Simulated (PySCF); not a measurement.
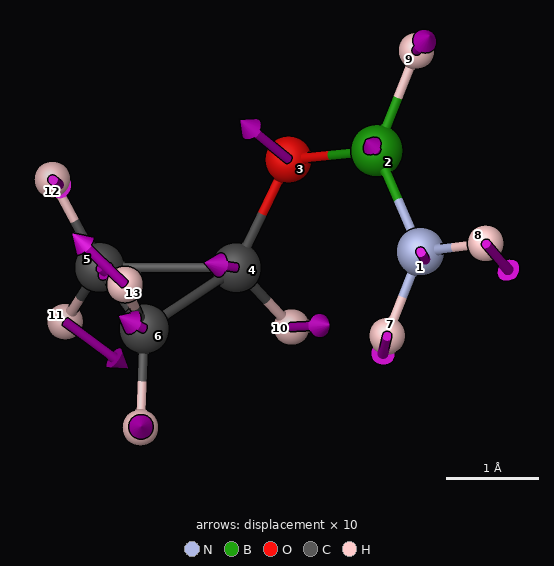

A relaxation of C3H8BNO. The starting structure is drawn; purple arrows show the displacements, 10 times their true length. The two geometries are superimposed by the best rigid fit.

A ball-and-stick model, seen at a tilt.

The start comes from GFN2-xTB. Its atoms were then displaced at random by about 0.01 Å.

These are results of PBE0-D3(BJ)/def2-SVP geometry optimisation, gas phase (PySCF), not measurements. 

### What happened in the run?

The energy falls by 3.23 kcal/mol in 5 geometry steps. The largest moves after the best rigid fit, 0.096 Å, are those of H atoms. Largest moves by element: H 0.096 Å, O 0.095 Å, N 0.088 Å, C 0.048 Å, B 0.029 Å. Near-neighbour distances that change, for instance: C–C 1.528 → 1.488 Å, C–O 1.350 → 1.386 Å, C–H 1.063 → 1.093 Å, B–N 1.427 → 1.402 Å. Bond angles that change, for instance: C–C–H 115.3° → 117.7°, B–N–H 121.2° → 123.5°. The run took 31 s on 1 thread of Arm Neoverse V1 (shared host).
